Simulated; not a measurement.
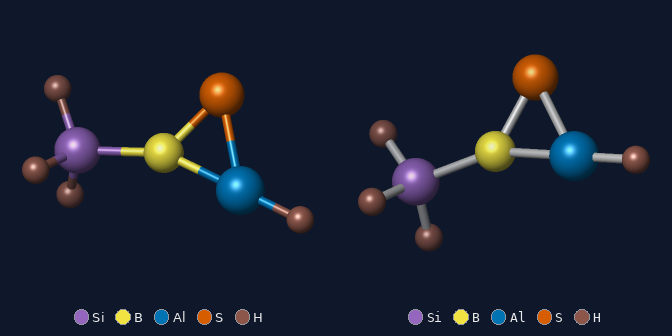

Two views of one molecule.

> Which formula does it have?

AlBH₄SSi, 8 atoms: 1 aluminium, 1 boron, 4 hydrogen, 1 sulfur and 1 silicon.

> Name some functional groups or characteristic bonds that it holds.

Among them: Si–H bond.

> Give the symmetry (Schoenflies symbol).

Cs.

> How many atoms are distinct by symmetry?

7: 1 Si, 1 B, 1 Al, 1 S, 2 H, 1 H, 1 H.

> What is its SMILES?

[SiH3][B]1[AlH][S]1

More results for the same structure follow; atom numbers are the same in all pictures, views and colours differ. The geometry was computed by an optimisation with PBE0-D4/def2-TZVP.

## Shape

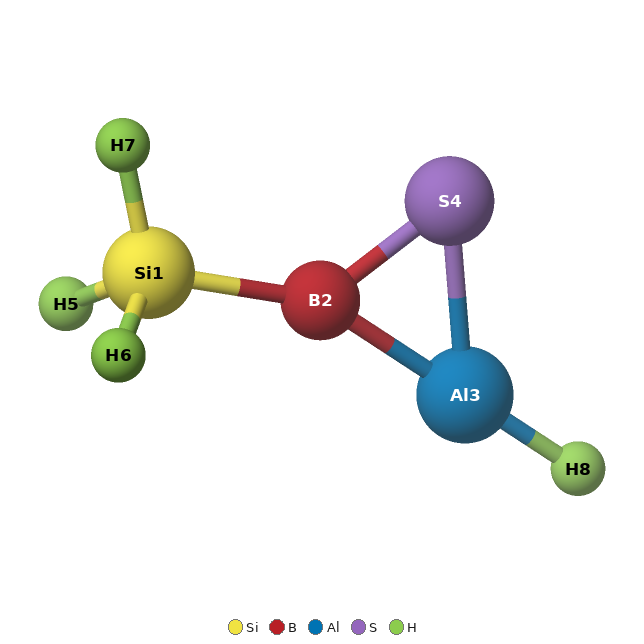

> How are the neighbours of atom 1 arranged?

Si1 has 4 neighbours (B2 at 1.99, H5 at 1.49, H6 at 1.49, H7 at 1.49 Å); the arrangement is tetrahedral.

> Describe the coordination of atom 3.

Al3 has 3 neighbours (B2 at 2.01, S4 at 2.21, H8 at 1.57 Å); the arrangement is T-shaped.

> What is the dihedral angle Si1–B2–S4–Al3?

180° in size, that is anti.

## Charges

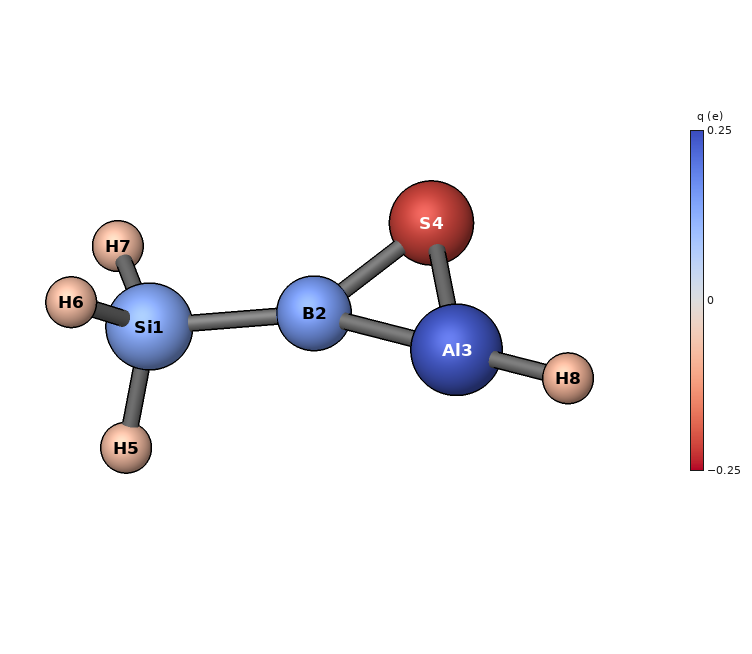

Atoms are coloured by their Mulliken charges. Level of theory: RKS B3LYP-D4/def2-TZVPP.

List the Mulliken charges.

```
atom  value (e)
 Si1       0.13
  B2       0.15
 Al3       0.23
  S4      −0.21
  H5      −0.07
  H6      −0.07
  H7      −0.07
  H8      −0.08
```

## Vibrations

Harmonic vibrations computed with RKS PBE0-D4/def2-TZVP at a stationary point of the same level.

> List the wavenumbers.

18 modes: 58, 130, 189, 317, 401, 419, 479, 543, 572, 730, 881, 931, 941, 1010, 1969, 2202, 2206, 2208 cm⁻¹.

## Electronic properties

Level of theory: RKS PBE-D4/def2-TZVPP.

What does the calculation give?

- dipole moment: 1.85 D
- HOMO energy (Kohn–Sham orbital): −5.34 eV
- LUMO energy (Kohn–Sham orbital): −3.14 eV
- HOMO–LUMO gap: 2.20 eV
- dispersion correction: −19.5 kJ/mol

Mulliken values depend strongly on the basis set and can even reverse the polarity of a bond.

Wall times with 8 atoms in the input: PBE-D4/def2-TZVPP single point, 3.7 s; B3LYP-D4/def2-TZVPP single point, 7 s; PBE0-D4/def2-TZVP relaxation, 60 s; PBE0-D4/def2-TZVP vibrational analysis, 2.6 min. They ran on 2 threads of Arm Neoverse V1. Launch command: `dft run in.yaml --threads 2 --pin off --events-out ev --progress --plain --max-ram 4352MiB`. The times give a sense of scale, and aren't a controlled comparison. The hosts were shared with other jobs. The program was a development build.
